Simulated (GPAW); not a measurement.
# LaS (Fm-3m): the S K absorption edge, part 2 of 3

Aim: the near-edge shape at the S K edge of LaS (Fm-3m), and what the core hole does to it.

GPAW 26.7.0; X-ray absorption from dipole matrix elements to empty bands, plane-wave PAW LDA.

So far. Step 2 (Ground state of the crystal): The mesh shows no gap, so the system is treated as a metal and the core electron is put at the Fermi level (neutral cell). Step 3 (Spectrum without a core hole, S atom 2): Main maxima below 24 eV (height): 0.5 eV (0.46), 3.1 eV (2.17), 6.9 eV (1.99), 12.6 eV (0.89) and 15.7 eV (0.89). A K edge sees empty p states on the absorber.

### Step 5. Spectrum with XCH, S atom 2

The holes are 7.2 Å apart. In GPAW the data set carries the hole's charge, so charge=0 means a charged cell and charge=-1 a neutral one. The excited electron is kept in the cell, where it fills the lowest empty states and screens the hole. After the field has converged, empty bands are computed with the density fixed and the dipole matrix elements are summed.

File xas.py:

```python
import numpy as np
from ase import Atoms
from ase.parallel import parprint, paropen
from gpaw import GPAW, PW, FermiDirac, Mixer, MixerDif, setup_paths
from gpaw.test import gen
setup_paths.insert(0, '.')
gen('S', name='fch1s', xcname='LDA', corehole=(1, 0, 1), write_xml=True)
from gpaw.mpi import world
world.barrier()

atoms = Atoms('La6S6',
    cell=[[5.854, -2.927, 2.927],
     [2.927, 2.927, 5.854],
     [-2.927, -5.854, 2.927]],
    scaled_positions=[[0, 0, 0],
     [0.33333333, 0.33333333, 0],
     [0.16666667, 0.16666667, 0.5],
     [0.66666667, 0.66666667, 0],
     [0.5, 0.5, 0.5],
     [0.83333333, 0.83333333, 0.5],
     [0.08333333, 0.58333333, 0.75],
     [0.41666667, 0.91666667, 0.75],
     [0.25, 0.75, 0.25],
     [0.75, 0.25, 0.75],
     [0.58333333, 0.08333333, 0.25],
     [0.91666667, 0.41666667, 0.25]],
    pbc=True)
atoms.calc = calc = GPAW(legacy_gpaw=True, mode=PW(430), xc='LDA', setups={6: 'fch1s'},
    kpts={'size': (3, 3, 3), 'gamma': True}, occupations=FermiDirac(0.1),
    charge=-1, mixer=Mixer(0.1, 5, 50), maxiter=150,
    convergence={'density': 0.0001}, txt='scf.txt')
energy = atoms.get_potential_energy() + calc.get_reference_energy()
ef = calc.get_fermi_level()
out = dict(energy=energy, fermi=ef, forces=atoms.get_forces().tolist())
parprint(f'all-electron energy {energy:.4f} eV, Fermi level {ef:.4f} eV')
ev = np.array([[calc.get_eigenvalues(k, s) for k in range(len(calc.get_ibz_k_points()))] for s in range(calc.get_number_of_spins())])
out['homo'], out['lumo'], out['counts'] = ev[ev < ef].max(), ev[ev > ef].min(), sorted(set((ev < ef).sum((0, 2)).tolist()))
out['filled'] = (ev[:, 0] < ef).sum(1).tolist()

from ase.units import Ha
from gpaw.xas import dipole_matrix_elements
nb = int(calc.get_number_of_electrons() / 2) + 211
top, nb = nb, nb + 8 + nb // 12
nscf = calc.fixed_density(kpts={'size': (4, 4, 3), 'gamma': True}, nbands=nb,
    convergence={'bands': top, 'eigenstates': 1e-5}, maxiter=60, txt='nscf.txt')
cell = atoms.cell.array
ops = [cell.T @ U.T @ np.linalg.inv(cell.T) for U in nscf.wfs.kd.symmetry.op_scc]
E = np.arange(-6, 34, 0.1)
fwhm = np.interp(E, [4, 25], [0.9, 3.5])
Y, X, zero, highest = 0, 0, 1e9, 1e9
for spin in range(nscf.get_number_of_spins()):
    wfs = nscf.wfs
    A = dipole_matrix_elements(wfs.setups[6])
    eps = np.zeros((wfs.kd.nibzkpts, nb))
    d = np.zeros((3, A.shape[1], wfs.kd.nibzkpts, nb), complex)
    for kpt in wfs.kpt_u:
        if kpt.s == spin and 6 in kpt.P_ani:
            eps[kpt.k] = kpt.eps_n * Ha
            d[:, :, kpt.k] = (kpt.weight * wfs.nspins / 2) ** 0.5 * np.inner(A, kpt.P_ani[6])
    world.sum(eps)
    world.sum(d)
    T = np.einsum('amkn,bmkn->abkn', d, d.conj()).real
    T = sum(np.einsum('ai,ijkn,bj->abkn', R, T, R) for R in ops) / len(ops)
    empty = eps > ef
    zero, highest = min(zero, eps[empty].min()), min(highest, eps[:, top - 1].min())
    lines = [(eps, T, empty)] if spin == 0 else lines + [(eps, T, empty)]
for eps, T, empty in lines:
    f = np.einsum('aakn->akn', T).reshape(3, -1)
    x = eps.ravel() - zero
    w = np.interp(x, E, fwhm) / 2.35482
    g = np.exp(-0.5 * ((E[:, None] - x) / w) ** 2) / (w * (2 * np.pi) ** 0.5)
    Y = Y + (f * empty.ravel()) @ g.T
    X = X + (f * ~empty.ravel()) @ g.T
out.update(E=E.round(2).tolist(), xas=Y.tolist(), xes=X.tolist(), zero=zero, valid=highest - zero, nk=len(eps), nb=nb)
for i in range(0, len(E), 10):
    parprint(f'{E[i]:7.2f}', *(f'{v:10.3e}' for v in Y[:, i]))
import json
with paropen('out.json', 'w') as f:
    json.dump(out, f)
```

Command:

```sh
OMP_NUM_THREADS=1 mpirun -n 4 gpaw python xas.py
```

Numbers of over 12 decimals in the logs are rounded to 6 here.

Log:

```text
Input parameters:
  charge: -1
  convergence: {density: 0.0001}
  kpts: {gamma: True,
         size: (3, 3, 3)}
  maxiter: 150
  mixer: {backend: pulay,
          beta: 0.1,
          method: separate,
          nmaxold: 5,
          weight: 50}
  mode: {ecut: 430.0,
         name: pw}
  occupations: {fixmagmom: False,
                name: fermi-dirac,
                width: 0.1}
  setups: {6: fch1s}

Initialize ...

[... PAW data sets ...]

Reference energy: -1448094.211260  # eV

Spin-paired calculation

[... convergence settings ...]
Symmetries present (total): 1
  [... symmetry matrices ...]

27 k-points: 3 x 3 x 3 Monkhorst-Pack grid
14 k-points in the irreducible part of the Brillouin zone
       k-points in crystal coordinates                weights
   0:     0.00000000    0.00000000    0.00000000          1/27
   1:     0.00000000    0.00000000    0.33333333          2/27
   2:     0.00000000    0.33333333   -0.33333333          2/27
   3:     0.00000000    0.33333333    0.00000000          2/27
   4:     0.00000000    0.33333333    0.33333333          2/27
   5:     0.33333333   -0.33333333   -0.33333333          2/27
   6:     0.33333333   -0.33333333    0.00000000          2/27
   7:     0.33333333   -0.33333333    0.33333333          2/27
   8:     0.33333333    0.00000000   -0.33333333          2/27
   9:     0.33333333    0.00000000    0.00000000          2/27
          ...
  13:     0.33333333    0.33333333    0.33333333          2/27

Wave functions: Plane wave expansion
  Cutoff energy: 430.000 eV
  Number of coefficients (min, max): 6043, 6108
  Pulay-stress correction: 0.000000 eV/Ang^3 (de/decut=0.000000)
  Using FFTW library
  Wavefunction extrapolation:
    Improved wavefunction reuse through dual PAW basis

Occupation numbers: Fermi-Dirac:
  width: 0.1000  # eV

Eigensolver
   Davidson(niter=2)

Densities:
  Coarse grid: 35*35*35 grid
  Fine grid: 70*70*70 grid
  Total Charge: 0.000000

Density mixing:
  Method: separate
  Backend: pulay
  Linear mixing parameter: 0.1
  old densities: 5
  Width of damping distribution: 1.1
  Damping of long wavelength oscillations: 50

[... Hamiltonian set-up ...]
Number of atoms: 12
Number of atomic orbitals: 144
Number of bands in calculation: 66
Number of valence electrons: 103
Bands to converge: occupied

... initialized

Initializing position-dependent things.

Density initialized from atomic densities
Creating initial wave functions:
  66 bands from LCAO basis set

                S      La
                  S      La

         S      La     S

              S   La

         La     S

           La

Atomic positions and initial magnetic moments

Positions:
   0 La     0.000000    0.000000    0.000000    ( 0.0000,  0.0000,  0.0000)
   1 La     2.927000   -0.000000    2.927000    ( 0.0000,  0.0000,  0.0000)
   2 La     0.000000   -2.927000    2.927000    ( 0.0000,  0.0000,  0.0000)
   3 La     5.854000   -0.000000    5.854000    ( 0.0000,  0.0000,  0.0000)
   4 La     2.927000   -2.927000    5.854000    ( 0.0000,  0.0000,  0.0000)
   5 La     5.854000   -2.927000    8.781000    ( 0.0000,  0.0000,  0.0000)
   6 S     -0.000000   -2.927000    5.854000    ( 0.0000,  0.0000,  0.0000)
   7 S      2.927000   -2.927000    8.781000    ( 0.0000,  0.0000,  0.0000)
   8 S      2.927000    0.000000    5.854000    ( 0.0000,  0.0000,  0.0000)
   9 S      2.927000   -5.854000    5.854000    ( 0.0000,  0.0000,  0.0000)
  10 S      2.927000   -2.927000    2.927000    ( 0.0000,  0.0000,  0.0000)
  11 S      5.854000   -2.927000    5.854000    ( 0.0000,  0.0000,  0.0000)

Unit cell:
           periodic     x           y           z      points  spacing
  1. axis:    yes    5.854000   -2.927000    2.927000    35     0.1696
  2. axis:    yes    2.927000    2.927000    5.854000    35     0.1696
  3. axis:    yes   -2.927000   -5.854000    2.927000    35     0.1931

  Lengths:   7.169656   7.169656   7.169656
  Angles:   99.594068  80.405932  60.000000

Effective grid spacing dv^(1/3) = 0.1915

iter:   1  -101.155206
iter:   2  -100.362416   +0.20  -1.15
iter:   3   -99.174363   +0.38  -1.19
iter:   4   -98.283731   -0.53  -1.42
iter:   5   -99.836376   -0.12  -1.51
iter:   6   -98.398464   -0.29  -1.41
iter:   7   -98.472839   -0.88  -1.96
iter:   8   -98.309581   -1.07  -1.93
iter:   9   -98.314231   -1.78  -2.53
iter:  10   -98.314198c  -2.12  -2.62
iter:  11   -98.314964c  -2.48  -2.68
iter:  12   -98.315147c  -2.69  -2.72
iter:  13   -98.315234c  -2.76  -2.79
iter:  14   -98.315440c  -3.11  -3.03
iter:  15   -98.315378c  -3.31  -3.19
iter:  16   -98.315341c  -3.64  -3.27
iter:  17   -98.315356c  -3.75  -3.49
iter:  18   -98.315387c  -4.01  -3.60
iter:  19   -98.315397c  -4.19  -3.75
iter:  20   -98.315320c  -4.25  -3.90
iter:  21   -98.315336c  -4.55  -4.06c
iter:  22   -98.315356c  -4.71  -4.18c
iter:  23   -98.315339c  -4.88  -4.25c
iter:  24   -98.315353c  -5.01  -4.41c
iter:  25   -98.315355c  -5.17  -4.53c
iter:  26   -98.315354c  -5.35  -4.58c
iter:  27   -98.315367c  -5.48  -4.64c
[...]
iter:  44   -98.315366c  -7.15  -4.94c
iter:  45   -98.315372c  -7.13  -5.07c
iter:  46   -98.315368c  -7.26  -5.25c
iter:  47   -98.315371c  -7.52c -5.13c

Converged after 47 iterations.

Dipole moment: (-0.501609, 0.059251, -0.043396) |e|*Ang

Energy contributions relative to reference atoms: (reference = -1448094.211260)

Kinetic:       +122.198174
Potential:     -108.544118
External:        +0.000000
XC:            -107.703784
Entropy (-ST):   -0.219909
Local:           -4.155687
SIC:             +0.000000
--------------------------
Free energy:    -98.425325
Extrapolated:   -98.315371

Showing only first 2 kpts
 Kpt  Band  Eigenvalues  Occupancy
  0    49     10.37760    0.63765
  0    50     10.38153    0.62073
  0    51     10.42977    0.43481
  0    52     10.50148    0.23885

  1    49     10.42322    0.45750
  1    50     10.46249    0.33371
  1    51     10.70543    0.03467
[...]
Fermi level: 10.30168

No gap
No difference between direct/indirect transitions

Forces in eV/Ang:
  0 La    0.00025    0.00746    0.35904
  1 La    0.02083   -0.33784   -0.02084
  2 La   -0.00025   -0.00744   -0.35905
  3 La   -0.35906    0.00744   -0.00026
  4 La    0.35903   -0.00746    0.00024
  5 La   -0.02082    0.33785    0.02083
  6 S    -0.00004   -0.00006    0.00005
  7 S     0.00626   -0.00001    0.00628
  8 S     0.07470    0.00000    0.07468
  9 S    -0.00627   -0.00001   -0.00625
 10 S     0.00000    0.00001   -0.00000
 11 S    -0.07468    0.00000   -0.07471
Scalar-relativistic atomic LDA calculation for S (Sulfur, Z=16)
Core hole in 1s state (1s occupation: 1.0)
450 radial gridpoints.
|------------------------------------------------|
|------------------------------------------------|
[... the atom generator's iteration count ...]

Energy contributions:
-------------------------
Kinetic:     +307.027779
XC:           -20.036781
Potential:   -593.463960
-------------------------
Total:       -306.472962

state      eigenvalue         ekin         rmax
-----------------------------------------------
1s^1.0 :   -94.587655   125.271961        0.063
2s^2.0 :    -9.346963    20.537295        0.374
2p^6.0 :    -7.528664    20.376522        0.303
3s^2.0 :    -1.141348     3.532854        1.290
3p^4.0 :    -0.722112     2.839097        1.384
-----------------------------------------------
(units: Bohr and Hartree)

Generating PAW setup
Kinetic energy of the core from tauc = 289.375410
Cutoffs:
rc(s)=1.840
rc(p)=1.850
rc(d)=1.700
rc(vbar)=1.720
rc(comp)=1.430
rc(nct)=1.850

Kinetic energy of the core states: 288.605682
Charge: 1.0
Core electrons: 9.0
Valence electrons: 6.0
Pseudo-core charge: 0.024693
Shape function alpha=4.890
Pseudo-electron charge 6.344591
state    eigenvalue         norm
--------------------------------
3s(2) :    -1.141348     1.235204
*s    :    -0.141348
3p(4) :    -0.722112     0.962372
*p    :     0.277888
*d    :     0.000000
--------------------------------

Diagonalizing with gridspacing h=0.050

state   all-electron     PAW
-------------------------------
3s:      -1.141348    -1.142157
3p:      -0.722112    -0.722797
*d:                   -0.153507
*f:                   -0.016109
-------------------------------
all-electron energy -1448192.5266 eV, Fermi level 10.3017 eV
[...]
31.00  1.899e-06  1.896e-06  1.901e-06
  32.00  1.866e-06  1.894e-06  1.871e-06
  33.00  1.733e-06  1.764e-06  1.741e-06
```

Elapsed: 9.7 min, on 4 MPI ranks of Intel Xeon Platinum 8559C (Emerald Rapids), shared host; peak memory 0.73 GiB.

The S K spectrum, S atom 2, excited-electron core hole (neutral cell) (energy from the lowest empty level; intensity scaled to a mean of 1 over the first 20 eV):

| E (eV) | intensity |
| --- | --- |
| -2.0 | 0.00 |
| -0.5 | 0.04 |
| 1.0 | 0.58 |
| 2.5 | 2.65 |
| 4.0 | 1.22 |
| 5.5 | 1.26 |
| 7.0 | 1.42 |
| 8.5 | 0.79 |
| 10.0 | 0.60 |
| 11.5 | 0.75 |
| 13.0 | 0.82 |
| 14.5 | 0.79 |
| 16.0 | 0.88 |
| 17.5 | 0.83 |
| 19.0 | 0.83 |
| 20.5 | 0.93 |
| 22.0 | 1.10 |
| 23.5 | 1.36 |
| 25.0 | 1.39 |
| 26.5 | 1.11 |
| 28.0 | 0.86 |

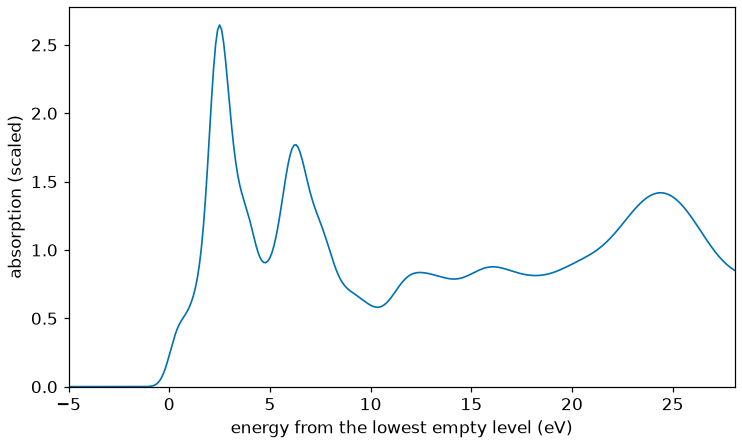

The S K edge, S atom 2, excited-electron core hole (neutral cell): main maxima at 2.5, 6.3 and 16.1 eV.

Main maxima below 24 eV (height): 2.5 eV (2.65), 6.3 eV (1.77) and 16.1 eV (0.88). 

The total-energy difference is 2474.26 eV. One term is added: -16.82 eV, since the hole is spin-paired here and a spin-polarised one costs that much less in the free atom (computed apart). The photon energy is then 2457.44 eV. The functional leaves an error in such absolute values: in the free atom LDA prices this hole 9.1 eV below PBE (computed apart), and PBE is itself good to a few eV.

### Step 6. Supercell without a hole, the energy reference

The cell and mesh change for the next run, so it gets a reference energy of its own.

File scf.py:

```python
import numpy as np
from ase import Atoms
from ase.parallel import parprint, paropen
from gpaw import GPAW, PW, FermiDirac, Mixer, MixerDif, setup_paths
from gpaw.test import gen
setup_paths.insert(0, '.')
gen('S', name='nch1s', xcname='LDA', corehole=(1, 0, 0), write_xml=True)
from gpaw.mpi import world
world.barrier()

atoms = Atoms('La3S3',
    cell=[[0, -2.927, -2.927],
     [0, -2.927, 2.927],
     [-8.781, 0, 2.927]],
    scaled_positions=[[0, 0, 0],
     [0.66666667, 0.33333333, 0.33333333],
     [0.33333333, 0.66666667, 0.66666667],
     [0.83333333, 0.16666667, 0.66666667],
     [0.5, 0.5, 0],
     [0.16666667, 0.83333333, 0.33333333]],
    pbc=True)
atoms.calc = calc = GPAW(legacy_gpaw=True, mode=PW(430), xc='LDA', setups={3: 'nch1s'},
    kpts={'size': (4, 4, 4), 'gamma': True}, occupations=FermiDirac(0.1),
    charge=0, mixer=Mixer(0.1, 5, 50), maxiter=150,
    convergence={'density': 0.0001}, txt='scf.txt')
energy = atoms.get_potential_energy() + calc.get_reference_energy()
ef = calc.get_fermi_level()
out = dict(energy=energy, fermi=ef, forces=atoms.get_forces().tolist())
parprint(f'all-electron energy {energy:.4f} eV, Fermi level {ef:.4f} eV')
ev = np.array([[calc.get_eigenvalues(k, s) for k in range(len(calc.get_ibz_k_points()))] for s in range(calc.get_number_of_spins())])
out['homo'], out['lumo'], out['counts'] = ev[ev < ef].max(), ev[ev > ef].min(), sorted(set((ev < ef).sum((0, 2)).tolist()))
out['filled'] = (ev[:, 0] < ef).sum(1).tolist()
import json
with paropen('out.json', 'w') as f:
    json.dump(out, f)
```

Command:

```sh
OMP_NUM_THREADS=1 mpirun -n 4 gpaw python scf.py
```

Log:

```text
Input parameters:
  convergence: {density: 0.0001}
  kpts: {gamma: True,
         size: (4, 4, 4)}
  maxiter: 150
  mixer: {backend: pulay,
          beta: 0.1,
          method: separate,
          nmaxold: 5,
          weight: 50}
  mode: {ecut: 430.0,
         name: pw}
  occupations: {fixmagmom: False,
                name: fermi-dirac,
                width: 0.1}
  setups: {3: nch1s}

Initialize ...

[...]
<dir> UserWarning: Initial realspace grid (20,20,45) inconsistent with symmetries.
  warnings.warn(
<dir> UserWarning: Using symmetrized grid: (45,45,45).

  warnings.warn('Using symmetrized grid: ({},{},{}).\n'.format(*N_c))
<dir> UserWarning: Initial realspace grid (20,20,45) inconsistent with symmetries.
  warnings.warn(
<dir> UserWarning: Using symmetrized grid: (45,45,45).

  warnings.warn('Using symmetrized grid: ({},{},{}).\n'.format(*N_c))
all-electron energy -725333.4047 eV, Fermi level 10.1898 eV
[key lines of the parts left out:]
Converged after 42 iterations.
Dipole moment: (0.000000, 0.000000, -0.000000) |e|*Ang
Free energy:    -43.829485
Fermi level: 10.18984
```

Run time: 89 s. Hardware: 4 MPI ranks; peak memory 0.37 GiB.

### Step 7. Spectrum with XCH, S atom 2

A smaller cell brings the holes closer; here they are 4.1 Å apart.

Changed against the first core-hole run: supercell atoms from 12 to 6; the field's mesh follows (3×3×3 to 4×4×4).

xas.py, as its differences from that of step 5:

```diff
@@ -10,21 +10,15 @@
 
-atoms = Atoms('La6S6',
-    cell=[[5.854, -2.927, 2.927],
-     [2.927, 2.927, 5.854],
-     [-2.927, -5.854, 2.927]],
+atoms = Atoms('La3S3',
+    cell=[[0, -2.927, -2.927],
+     [0, -2.927, 2.927],
+     [-8.781, 0, 2.927]],
     scaled_positions=[[0, 0, 0],
-     [0.33333333, 0.33333333, 0],
-     [0.16666667, 0.16666667, 0.5],
-     [0.66666667, 0.66666667, 0],
-     [0.5, 0.5, 0.5],
-     [0.83333333, 0.83333333, 0.5],
-     [0.08333333, 0.58333333, 0.75],
-     [0.41666667, 0.91666667, 0.75],
-     [0.25, 0.75, 0.25],
-     [0.75, 0.25, 0.75],
-     [0.58333333, 0.08333333, 0.25],
-     [0.91666667, 0.41666667, 0.25]],
+     [0.66666667, 0.33333333, 0.33333333],
+     [0.33333333, 0.66666667, 0.66666667],
+     [0.83333333, 0.16666667, 0.66666667],
+     [0.5, 0.5, 0],
+     [0.16666667, 0.83333333, 0.33333333]],
     pbc=True)
-atoms.calc = calc = GPAW(legacy_gpaw=True, mode=PW(430), xc='LDA', setups={6: 'fch1s'},
-    kpts={'size': (3, 3, 3), 'gamma': True}, occupations=FermiDirac(0.1),
+atoms.calc = calc = GPAW(legacy_gpaw=True, mode=PW(430), xc='LDA', setups={3: 'fch1s'},
+    kpts={'size': (4, 4, 4), 'gamma': True}, occupations=FermiDirac(0.1),
     charge=-1, mixer=Mixer(0.1, 5, 50), maxiter=150,
@@ -41,5 +35,5 @@
 from gpaw.xas import dipole_matrix_elements
-nb = int(calc.get_number_of_electrons() / 2) + 211
+nb = int(calc.get_number_of_electrons() / 2) + 107
 top, nb = nb, nb + 8 + nb // 12
-nscf = calc.fixed_density(kpts={'size': (4, 4, 3), 'gamma': True}, nbands=nb,
+nscf = calc.fixed_density(kpts={'size': (5, 5, 5), 'gamma': True}, nbands=nb,
     convergence={'bands': top, 'eigenstates': 1e-5}, maxiter=60, txt='nscf.txt')
@@ -52,3 +46,3 @@
     wfs = nscf.wfs
-    A = dipole_matrix_elements(wfs.setups[6])
+    A = dipole_matrix_elements(wfs.setups[3])
     eps = np.zeros((wfs.kd.nibzkpts, nb))
@@ -56,5 +50,5 @@
     for kpt in wfs.kpt_u:
-        if kpt.s == spin and 6 in kpt.P_ani:
+        if kpt.s == spin and 3 in kpt.P_ani:
             eps[kpt.k] = kpt.eps_n * Ha
-            d[:, :, kpt.k] = (kpt.weight * wfs.nspins / 2) ** 0.5 * np.inner(A, kpt.P_ani[6])
+            d[:, :, kpt.k] = (kpt.weight * wfs.nspins / 2) ** 0.5 * np.inner(A, kpt.P_ani[3])
     world.sum(eps)
```

Command:

```sh
OMP_NUM_THREADS=1 mpirun -n 4 gpaw python xas.py
```

Log:

```text
Input parameters:
  charge: -1
  convergence: {density: 0.0001}
  kpts: {gamma: True,
         size: (4, 4, 4)}
  maxiter: 150
  mixer: {backend: pulay,
          beta: 0.1,
          method: separate,
          nmaxold: 5,
          weight: 50}
  mode: {ecut: 430.0,
         name: pw}
  occupations: {fixmagmom: False,
                name: fermi-dirac,
                width: 0.1}
  setups: {3: fch1s}

Initialize ...

[...]
warnings.warn('Using symmetrized grid: ({},{},{}).\n'.format(*N_c))
<dir> UserWarning: Initial realspace grid (20,20,45) inconsistent with symmetries.
  warnings.warn(
<dir> UserWarning: Using symmetrized grid: (45,45,45).

  warnings.warn('Using symmetrized grid: ({},{},{}).\n'.format(*N_c))
all-electron energy -722858.9979 eV, Fermi level 10.4848 eV
[...]
32.00  2.023e-06  2.152e-06  2.152e-06
  33.00  1.978e-06  2.078e-06  2.078e-06
[key lines of the parts left out:]
Converged after 70 iterations.
Dipole moment: (-0.054640, -0.000000, -0.084790) |e|*Ang
Free energy:    -54.481868
Fermi level: 10.48481
```

Run time: 3.8 min. Hardware: 4 MPI ranks; peak memory 0.5 GiB; 15 min of CPU time.

These settings depart from the first run's and aren't meant as converged.

The scaled spectrum changes by 17 % r.m.s. The highest intensity below 16 eV goes from 2.5 eV (2.65) to 2.3 eV (2.39).

| E (eV) | first run | this run |
| --- | --- | --- |
| -2.0 | 0.00 | 0.00 |
| -0.5 | 0.04 | 0.05 |
| 1.0 | 0.58 | 0.82 |
| 2.5 | 2.65 | 2.30 |
| 4.0 | 1.22 | 1.27 |
| 5.5 | 1.26 | 1.44 |
| 7.0 | 1.42 | 1.14 |
| 8.5 | 0.79 | 0.63 |
| 10.0 | 0.60 | 0.69 |
| 11.5 | 0.75 | 0.83 |
| 13.0 | 0.82 | 0.86 |
| 14.5 | 0.79 | 0.74 |
| 16.0 | 0.88 | 0.85 |
| 17.5 | 0.83 | 0.82 |
| 19.0 | 0.83 | 0.85 |
| 20.5 | 0.93 | 0.93 |
| 22.0 | 1.10 | 1.12 |
| 23.5 | 1.36 | 1.35 |
| 25.0 | 1.39 | 1.33 |
| 26.5 | 1.11 | 1.04 |

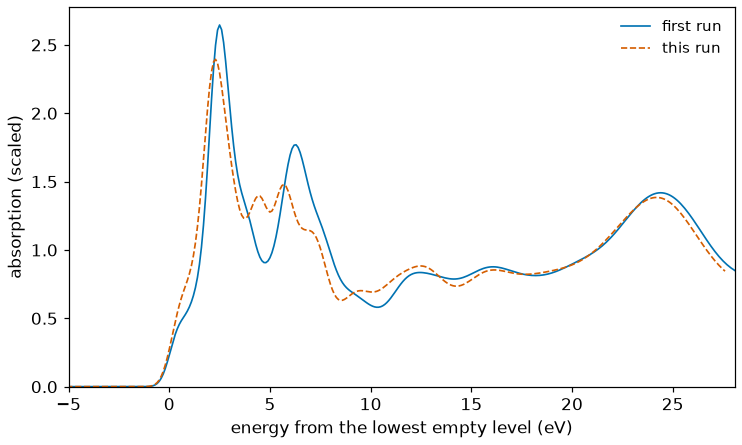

This run beside the first core-hole run.

[end of part 2 of 3]

[Banner, clock and machine lines of the logs are left out without a mark of their own.]

[Logs are printed without paths, hosts, clocks, repeated set-up lines and the standing remarks that a program may print on its own settings, such as how far it seeks lower states.]

[Hosts, paths, dates, database ids (printed as entryN), source tags and the programs' standing remarks are cut or masked in the printed files.]

[Lists of maxima count a maximum above −3 eV only where it reaches 4 % of the highest in the window and stands out from its surroundings by 2 % of it (1.5 % where it reaches 55 %); shoulders and weaker maxima are passed over, and of the rest the first, up to two pre-edge ones and the few strongest are named.]
